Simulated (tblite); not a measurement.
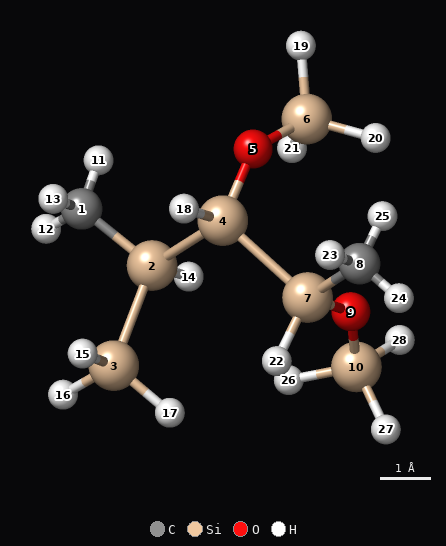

The starting structure (ball-and-stick view, seen at a tilt; atoms are numbered from 1 in the order of the input). Bond lengths as drawn: C–H 1.08 to 1.11 Å, C–Si 1.83 to 1.86 Å, H–Si 1.47 to 1.49 Å, O–Si 1.65 to 1.67 Å and Si–Si 2.31 to 2.34 Å.

## Geometry relaxation of C2H18O2Si6 (part 1 of 2)

C2H18O2Si6, computed with GFN2-xTB geometry optimisation, gas phase (tblite 0.8.0).

The run did not end well.

### Input
```
{"job": {"xc": "GFN2-xTB", "basis": "xTB", "kind": "relax"}, "charge": 0, "multiplicity": 1}
C     -3.137800    -1.726200    -0.563300
Si    -1.326000    -1.479400    -0.423100
Si    -0.442600    -3.006100     1.074600
Si    -0.896000     0.620800     0.432800
O     -1.483500     1.784000    -0.573000
Si    -1.167900     2.467500    -2.061200
Si     1.411400     0.842100     0.749100
C      1.723000     2.476800     1.573500
O      2.188400     0.700000    -0.709100
Si     3.007400    -0.419600    -1.600200
H     -3.589300    -0.994100    -1.250200
H     -3.388100    -2.721800    -0.949400
H     -3.656700    -1.614600     0.413000
H     -0.684100    -1.626000    -1.758700
H     -1.018300    -2.756300     2.427300
H     -0.789200    -4.386000     0.660200
H      1.026700    -2.860500     1.139600
H     -1.582800     0.742100     1.753700
H     -2.285200     3.360200    -2.437000
H      0.095500     3.255900    -1.962000
H     -1.010700     1.398900    -3.062300
H      1.877200    -0.246700     1.648400
H      1.206400     2.548200     2.544400
H      2.778600     2.611800     1.755600
H      1.374800     3.306900     0.947500
H      2.206800    -1.669800    -1.659200
H      4.323100    -0.687700    -0.966100
H      3.218100     0.106900    -2.971600
```

The first line tells a small driver script what to run in tblite; the rest is the geometry in Å.

Run on 1 CPU thread, shared host.

Launched with:
```bash
OMP_NUM_THREADS=1 python <driver script> task.json out
```

### Output
```
step      E/eV     max force
  0    -874.46351    2.141
  1    -874.60476    0.507
  2    -874.65155    0.468
  3    -874.69708    0.494
  4    -874.72719    0.532
  5    -874.75980    0.399
  6    -874.78954    0.434
  7    -874.82061    0.602
  8    -874.84470    0.426
  9    -874.86050    0.240
 10    -874.87157    0.234
 11    -874.88026    0.214
 12    -874.88771    0.198
 13    -874.89468    0.175
 14    -874.90135    0.166
 15    -874.90823    0.202
 16    -874.91573    0.221
 17    -874.92396    0.196
 18    -874.93256    0.199
 19    -874.94052    0.177
 20    -874.94741    0.182
 21    -874.95365    0.164
 22    -874.95969    0.147
 23    -874.96584    0.154
 24    -874.97210    0.196
 25    -874.97827    0.225
 26    -874.98385    0.187
 27    -874.98819    0.131
 28    -874.99129    0.123
 29    -874.99380    0.147
 30    -874.99636    0.147
 31    -874.99924    0.148
 32    -875.00196    0.112
 33    -875.00387    0.099
 34    -875.00513    0.087
 35    -875.00630    0.075
 36    -875.00763    0.098
 37    -875.00894    0.097
 38    -875.01006    0.062
 39    -875.01109    0.067
 40    -875.01221    0.082
 41    -875.01341    0.095
 42    -875.01445    0.079
 43    -875.01528    0.059
 44    -875.01605    0.061
 45    -875.01693    0.079
 46    -875.01795    0.102
 47    -875.01908    0.089
 48    -875.02030    0.086
 49    -875.02161    0.090
 50    -875.02296    0.088
 51    -875.02407    0.078
 52    -875.02488    0.045
 53    -875.02557    0.055
 54    -875.02637    0.069
 55    -875.02737    0.087
 56    -875.02853    0.090
 57    -875.02959    0.058
 58    -875.03032    0.057
 59    -875.03079    0.065
 60    -875.03125    0.061
 61    -875.03189    0.045
 62    -875.03248    0.059
 63    -875.03316    0.063
 64    -875.03364    0.041
 65    -875.03397    0.034
 66    -875.03397    0.034
 67    -875.03412    0.032
 68    -875.03476    0.037
 69    -875.03497    0.040
 70    -875.03549    0.037
 71    -875.03579    0.049
 72    -875.03617    0.061
 73    -875.03653    0.057
 74    -875.03698    0.049
 75    -875.03746    0.068
 76    -875.03797    0.064
 77    -875.03846    0.056
 78    -875.03892    0.043
 79    -875.03934    0.038
 80    -875.03980    0.047
 81    -875.04040    0.068
 82    -875.04110    0.077
 83    -875.04176    0.058
 84    -875.04230    0.046
 85    -875.04285    0.055
 86    -875.04352    0.091
 87    -875.04425    0.091
 88    -875.04479    0.050
 89    -875.04510    0.035
 90    -875.04534    0.039
 91    -875.04570    0.073
 92    -875.04625    0.088
 93    -875.04687    0.069
 94    -875.04736    0.049
 95    -875.04771    0.039
 96    -875.04807    0.063
 97    -875.04855    0.080
 98    -875.04909    0.068
 99    -875.04953    0.034
100    -875.04986    0.030
101    -875.05018    0.043
102    -875.05058    0.057
103    -875.05110    0.056
104    -875.05163    0.047
105    -875.05204    0.041
106    -875.05234    0.037
107    -875.05262    0.034
108    -875.05291    0.046
109    -875.05324    0.043
110    -875.05362    0.038
111    -875.05402    0.044
112    -875.05439    0.046
113    -875.05470    0.041
114    -875.05501    0.043
115    -875.05536    0.042
116    -875.05576    0.046
117    -875.05614    0.055
118    -875.05647    0.046
119    -875.05679    0.046
120    -875.05718    0.050
121    -875.05753    0.060
122    -875.05792    0.044
123    -875.05824    0.036
124    -875.05860    0.038
125    -875.05906    0.075
126    -875.05969    0.101
127    -875.06047    0.100
128    -875.06128    0.068
129    -875.06189    0.044
130    -875.06226    0.046
131    -875.06247    0.030
132    -875.06263    0.026
133    -875.06278    0.028
134    -875.06293    0.030
135    -875.06306    0.031
136    -875.06318    0.026
137    -875.06328    0.022
138    -875.06336    0.023
139    -875.06343    0.015
140    -875.06348    0.020
141    -875.06358    0.022
142    -875.06371    0.032
143    -875.06386    0.036
144    -875.06397    0.025
145    -875.06403    0.016
146    -875.06409    0.018
147    -875.06416    0.024
148    -875.06425    0.024
149    -875.06433    0.021
150    -875.06442    0.022
151    -875.06452    0.030
152    -875.06463    0.034
153    -875.06476    0.031
154    -875.06486    0.025
155    -875.06495    0.019
156    -875.06502    0.020
157    -875.06511    0.025
158    -875.06521    0.035
159    -875.06532    0.034
160    -875.06544    0.029
161    -875.06555    0.025
162    -875.06562    0.018
163    -875.06568    0.019
164    -875.06576    0.027
165    -875.06586    0.035
166    -875.06597    0.028
167    -875.06606    0.016
168    -875.06612    0.019
169    -875.06619    0.025
170    -875.06627    0.026
171    -875.06635    0.020
172    -875.06640    0.013
173    -875.06645    0.018
174    -875.06652    0.027
175    -875.06662    0.031
176    -875.06673    0.026
177    -875.06682    0.017
178    -875.06689    0.023
179    -875.06696    0.026
180    -875.06705    0.028
181    -875.06716    0.021
182    -875.06725    0.018
183    -875.06732    0.023
184    -875.06739    0.025
185    -875.06748    0.022
186    -875.06759    0.021
187    -875.06773    0.023
188    -875.06793    0.032
189    -875.06818    0.039
190    -875.06842    0.034
191    -875.06860    0.025
192    -875.06874    0.042
193    -875.06889    0.045
194    -875.06914    0.031
195    -875.06931    0.023
196    -875.06943    0.020
197    -875.06953    0.022
198    -875.06965    0.021
199    -875.06978    0.018
200    -875.06987    0.017
201    -875.06993    0.014
202    -875.06997    0.015
203    -875.07002    0.015
204    -875.07007    0.015
205    -875.07011    0.014
206    -875.07015    0.012
207    -875.07019    0.015
208    -875.07022    0.012
209    -875.07024    0.010
210    -875.07026    0.009
211    -875.07028    0.010
212    -875.07030    0.012
213    -875.07034    0.014
214    -875.07037    0.011
215    -875.07039    0.008
216    -875.07040    0.008
217    -875.07042    0.011
218    -875.07044    0.014
219    -875.07047    0.016
220    -875.07050    0.016
221    -875.07052    0.011
222    -875.07054    0.013
223    -875.07057    0.015
224    -875.07059    0.017
225    -875.07062    0.016
226    -875.07065    0.011
227    -875.07068    0.017
228    -875.07072    0.018
229    -875.07076    0.020
230    -875.07080    0.018
231    -875.07084    0.013
232    -875.07087    0.013
233    -875.07090    0.013
234    -875.07094    0.016
235    -875.07097    0.013
236    -875.07100    0.011
237    -875.07103    0.010
238    -875.07106    0.015
239    -875.07110    0.016
240    -875.07115    0.017
241    -875.07120    0.019
242    -875.07124    0.015
243    -875.07129    0.013
244    -875.07134    0.015
245    -875.07139    0.015
246    -875.07144    0.018
247    -875.07150    0.019
248    -875.07158    0.018
249    -875.07168    0.020
250    -875.07178    0.020
251    -875.07187    0.018
252    -875.07195    0.021
253    -875.07199    0.041
254    -875.07210    0.032
255    -875.07221    0.017
256    -875.07235    0.014
257    -875.07242    0.017
258    -875.07250    0.018
259    -875.07256    0.016
260    -875.07262    0.017
261    -875.07269    0.017
262    -875.07278    0.020
263    -875.07285    0.023
264    -875.07293    0.021
265    -875.07299    0.020
266    -875.07306    0.020
267    -875.07312    0.024
268    -875.07319    0.026
269    -875.07325    0.020
270    -875.07332    0.016
271    -875.07335    0.013
272    -875.07341    0.022
273    -875.07349    0.031
274    -875.07360    0.033
275    -875.07372    0.026
276    -875.07382    0.021
277    -875.07389    0.020
278    -875.07394    0.014
279    -875.07400    0.019
280    -875.07407    0.032
281    -875.07417    0.032
282    -875.07436    0.030
283    -875.07446    0.032
284    -875.07464    0.034
285    -875.07482    0.033
286    -875.07495    0.028
287    -875.07508    0.026
288    -875.07519    0.024
289    -875.07524    0.037
290    -875.07535    0.023
291    -875.07544    0.016
292    -875.07561    0.017
293    -875.07569    0.020
294    -875.07577    0.024
295    -875.07588    0.026
296    -875.07606    0.027
297    -875.07634    0.036
298    -875.07641    0.062
299    -875.07669    0.050
300    -875.07705    0.033
301    -875.07732    0.032
302    -875.07769    0.040
303    -875.07800    0.036
304    -875.07836    0.051
305    -875.07884    0.044
306    -875.07944    0.052
307    -875.08022    0.059
308    -875.08060    0.064
309    -875.08127    0.052
310    -875.08161    0.042
311    -875.08217    0.046
312    -875.08274    0.058
313    -875.08314    0.078
314    -875.08370    0.052
315    -875.08410    0.050
316    -875.08500    0.053
317    -875.08547    0.057
318    -875.08606    0.053
319    -875.08645    0.040
320    -875.08680    0.062
321    -875.08719    0.068
322    -875.08762    0.071
323    -875.08813    0.065
324    -875.08856    0.046
325    -875.08901    0.066
326    -875.08939    0.055
327    -875.08969    0.047
328    -875.09003    0.036
329    -875.09065    0.057
330    -875.09128    0.080
331    -875.09204    0.068
332    -875.09251    0.068
333    -875.09292    0.051
334    -875.09333    0.044
335    -875.09389    0.051
336    -875.09427    0.045
337    -875.09469    0.042
338    -875.09499    0.036
339    -875.09532    0.036
340    -875.09579    0.046
341    -875.09643    0.059
342    -875.09716    0.052
343    -875.09774    0.055
344    -875.09838    0.057
345    -875.09906    0.055
346    -875.09980    0.059
347    -875.10042    0.059
348    -875.10103    0.059
349    -875.10160    0.048
350    -875.10216    0.044
351    -875.10269    0.054
352    -875.10326    0.055
353    -875.10382    0.051
354    -875.10432    0.039
355    -875.10463    0.026
356    -875.10486    0.023
357    -875.10507    0.025
358    -875.10528    0.026
359    -875.10547    0.025
360    -875.10564    0.023
361    -875.10577    0.021
362    -875.10588    0.021
363    -875.10597    0.020
364    -875.10608    0.021
365    -875.10621    0.024
366    -875.10636    0.029
367    -875.10649    0.029
368    -875.10659    0.023
369    -875.10668    0.019
370    -875.10677    0.020
371    -875.10687    0.025
372    -875.10697    0.027
373    -875.10706    0.019
374    -875.10716    0.022
375    -875.10726    0.025
376    -875.10734    0.021
377    -875.10743    0.021
378    -875.10752    0.021
379    -875.10764    0.028
380    -875.10778    0.027
381    -875.10792    0.031
382    -875.10803    0.027
383    -875.10813    0.023
384    -875.10824    0.026
385    -875.10839    0.034
386    -875.10857    0.039
387    -875.10877    0.038
388    -875.10895    0.033
389    -875.10910    0.028
390    -875.10924    0.033
391    -875.10939    0.032
392    -875.10958    0.036
393    -875.10984    0.045
394    -875.11014    0.045
395    -875.11038    0.069
396    -875.11067    0.042
397    -875.11086    0.025
398    -875.11106    0.025
399    -875.11122    0.038
400    -875.11151    0.056
401    -875.11184    0.062
402    -875.11220    0.049
403    -875.11246    0.036
404    -875.11268    0.045
405    -875.11290    0.044
406    -875.11315    0.044
407    -875.11337    0.036
408    -875.11355    0.031
409    -875.11368    0.031
410    -875.11386    0.034
411    -875.11404    0.034
412    -875.11422    0.028
413    -875.11439    0.025
414    -875.11458    0.030
415    -875.11478    0.033
416    -875.11501    0.043
417    -875.11528    0.055
418    -875.11557    0.072
419    -875.11593    0.055
420    -875.11642    0.047
421    -875.11670    0.050
422    -875.11717    0.050
423    -875.11783    0.051
424    -875.11869    0.060
425    -875.11960    0.060
426    -875.12056    0.072
427    -875.11963    0.164
428    -875.12235    0.071
429    -875.12310    0.051
430    -875.12464    0.071
431    -875.12540    0.061
432    -875.12656    0.064
433    -875.12749    0.061
434    -875.12798    0.105
435    -875.12901    0.056
436    -875.12978    0.049
437    -875.13108    0.057
438    -875.13196    0.056
439    -875.13291    0.063
440    -875.13385    0.072
441    -875.13471    0.070
442    -875.13557    0.088
443    -875.13651    0.085
444    -875.13738    0.065
445    -875.13795    0.074
446    -875.13856    0.066
447    -875.13926    0.058
448    -875.13985    0.043
449    -875.14032    0.045
450    -875.14074    0.042
451    -875.14118    0.058
452    -875.14170    0.070
453    -875.14225    0.060
454    -875.14279    0.046
455    -875.14329    0.055
456    -875.14381    0.067
457    -875.14441    0.064
458    -875.14506    0.070
459    -875.14576    0.072
460    -875.14641    0.046
461    -875.14702    0.045
462    -875.14738    0.051
463    -875.14810    0.064
464    -875.14874    0.060
465    -875.14943    0.051
466    -875.15014    0.060
467    -875.15102    0.065
468    -875.15197    0.066
469    -875.15287    0.064
470    -875.15361    0.068
471    -875.15425    0.087
472    -875.15499    0.070
473    -875.15602    0.060
474    -875.15680    0.051
475    -875.15755    0.061
476    -875.15850    0.078
477    -875.15953    0.067
478    -875.16049    0.049
479    -875.16135    0.061
480    -875.16231    0.069
481    -875.16344    0.082
482    -875.16456    0.083
483    -875.16560    0.073
484    -875.16650    0.067
485    -875.16739    0.067
486    -875.16809    0.053
487    -875.16859    0.057
488    -875.16895    0.053
489    -875.16933    0.040
490    -875.16977    0.046
491    -875.17021    0.044
492    -875.17054    0.043
493    -875.17078    0.032
494    -875.17101    0.038
495    -875.17131    0.046
496    -875.17180    0.045
497    -875.17212    0.039
498    -875.17244    0.032
499    -875.17270    0.037
500    -875.17295    0.036
501    -875.17318    0.033
502    -875.17338    0.028
503    -875.17356    0.030
504    -875.17371    0.027
505    -875.17387    0.025
506    -875.17406    0.030
507    -875.17431    0.040
508    -875.17460    0.037
509    -875.17491    0.040
510    -875.17527    0.039
511    -875.17564    0.047
512    -875.17605    0.049
513    -875.17642    0.043
514    -875.17674    0.052
515    -875.17701    0.042
516    -875.17730    0.031
517    -875.17762    0.051
518    -875.17796    0.060
519    -875.17825    0.046
520    -875.17849    0.036
521    -875.17875    0.037
522    -875.17912    0.043
523    -875.17955    0.058
524    -875.17994    0.043
525    -875.18021    0.038
526    -875.18042    0.042
527    -875.18066    0.057
528    -875.18105    0.069
529    -875.18138    0.051
530    -875.18163    0.035
531    -875.18183    0.036
532    -875.18206    0.043
533    -875.18233    0.052
534    -875.18259    0.040
535    -875.18280    0.031
536    -875.18299    0.034
537    -875.18319    0.035
538    -875.18343    0.035
539    -875.18369    0.041
540    -875.18393    0.047
541    -875.18416    0.043
542    -875.18443    0.037
543    -875.18469    0.034
544    -875.18494    0.037
545    -875.18515    0.033
546    -875.18538    0.036
547    -875.18562    0.041
548    -875.18588    0.050
549    -875.18612    0.030
550    -875.18632    0.034
551    -875.18647    0.026
552    -875.18660    0.021
553    -875.18671    0.030
554    -875.18680    0.027
555    -875.18691    0.020
556    -875.18702    0.023
557    -875.18711    0.023
558    -875.18720    0.019
559    -875.18728    0.020
560    -875.18738    0.023
561    -875.18748    0.026
562    -875.18759    0.023
563    -875.18770    0.026
564    -875.18783    0.027
565    -875.18795    0.026
566    -875.18807    0.026
```

### Trajectory as extended XYZ (Å, eV, eV/Å), 12 frames, from step=0 to step=566
```
28
Properties=species:S:1:pos:R:3:forces:R:3 step=0 energy=-874.46351
C    -3.1378   -1.7262   -0.5633   -2.1160  -0.2850  -0.1590
Si   -1.3260   -1.4794   -0.4231    1.6560   0.3520   0.2230
Si   -0.4426   -3.0061    1.0746   -0.1170  -0.0620  -0.0350
Si   -0.8960    0.6208    0.4328    0.5930  -0.1650   0.0590
O    -1.4835    1.7840   -0.5730    0.1670   0.4970  -0.9510
Si   -1.1679    2.4675   -2.0612    0.1510  -0.0670   0.6340
Si    1.4114    0.8421    0.7491   -0.9020  -0.8150  -0.4580
C     1.7230    2.4768    1.5735    0.0840   0.8740   0.3720
O     2.1884    0.7000   -0.7091    0.2900  -0.5640   0.0850
Si    3.0074   -0.4196   -1.6002   -0.0790   0.0760   0.0490
H    -3.5893   -0.9941   -1.2502    0.0690  -0.2670   0.2620
H    -3.3881   -2.7218   -0.9494   -0.0790   0.2350   0.1100
H    -3.6567   -1.6146    0.4130    0.3610  -0.0720  -0.6240
H    -0.6841   -1.6260   -1.7587   -0.1890  -0.0900   0.0200
H    -1.0183   -2.7563    2.4273    0.2550  -0.2150  -0.3200
H    -0.7892   -4.3860    0.6602    0.1790   0.1600   0.2720
H     1.0267   -2.8605    1.1396   -0.2670  -0.1760   0.0920
H    -1.5828    0.7421    1.7537   -0.0320   0.3300  -0.3310
H    -2.2852    3.3602   -2.4370    0.1400  -0.2750   0.3160
H     0.0955    3.2559   -1.9620   -0.4200  -0.2800   0.0520
H    -1.0107    1.3989   -3.0623   -0.0530   0.0730   0.1990
H     1.8772   -0.2467    1.6484    0.0980   0.1760  -0.1870
H     1.2064    2.5482    2.5444    0.1990  -0.0950  -0.5110
H     2.7786    2.6118    1.7556    0.2710   0.2800   0.1230
H     1.3748    3.3069    0.9475    0.1220  -0.1680   0.2330
H     2.2068   -1.6698   -1.6592    0.1560   0.3490   0.0880
H     4.3231   -0.6877   -0.9661   -0.3620   0.1200  -0.0900
H     3.2181    0.1069   -2.9716   -0.1780   0.0730   0.4780
28
Properties=species:S:1:pos:R:3:forces:R:3 step=51 energy=-875.02407
C    -3.2649   -1.8155   -0.5824    0.0000   0.0080   0.0070
Si   -1.3768   -1.5682   -0.3690    0.0300  -0.0170  -0.0280
Si   -0.5035   -3.2278    0.9954    0.0120  -0.0210   0.0090
Si   -0.8433    0.5701    0.4130    0.0550  -0.0050  -0.0510
O    -1.2492    1.6045   -0.7933    0.0090   0.0010  -0.0120
Si   -1.0965    2.4547   -2.1539    0.0150   0.0080  -0.0020
Si    1.3565    0.9179    1.0249   -0.0080  -0.0210  -0.0110
C     1.9632    2.6558    1.5177    0.0040   0.0010   0.0000
O     2.2675    0.5083   -0.2711   -0.0010  -0.0260   0.0070
Si    2.9424   -0.3201   -1.4777   -0.0090  -0.0110  -0.0020
H    -3.6790   -1.0664   -1.2517   -0.0140   0.0110   0.0050
H    -3.5127   -2.7919   -0.9903    0.0210  -0.0040   0.0000
H    -3.7789   -1.7216    0.3702   -0.0130   0.0110   0.0090
H    -0.8451   -1.7969   -1.7413   -0.0170   0.0290   0.0210
H    -0.9288   -3.1309    2.3968   -0.0180   0.0220   0.0000
H    -0.8479   -4.5974    0.6030    0.0180  -0.0200  -0.0140
H     0.9606   -3.1610    1.0242    0.0090  -0.0330  -0.0020
H    -1.7729    1.0402    1.4585   -0.0300   0.0120   0.0710
H    -2.3086    3.2658   -2.1940   -0.0360   0.0260  -0.0340
H     0.1052    3.2826   -2.0580    0.0280  -0.0020   0.0040
H    -1.0039    1.5162   -3.2720   -0.0030  -0.0120   0.0080
H     1.7590   -0.0430    2.0712    0.0050   0.0250   0.0280
H     1.5619    2.9561    2.4814   -0.0210  -0.0110   0.0020
H     3.0485    2.6853    1.5868    0.0100   0.0150   0.0080
H     1.6623    3.4062    0.7903   -0.0130  -0.0140  -0.0120
H     2.1559   -1.5389   -1.6853    0.0120  -0.0040   0.0120
H     4.3200   -0.6236   -1.0830   -0.0490   0.0110  -0.0010
H     2.8881    0.5669   -2.6370    0.0040   0.0200  -0.0200
```

The GFN2-xTB geometry optimisation behind this (28 atoms in its input) lasted 11 s of wall time on one thread of Arm Neoverse V1. The machine was shared with other jobs.
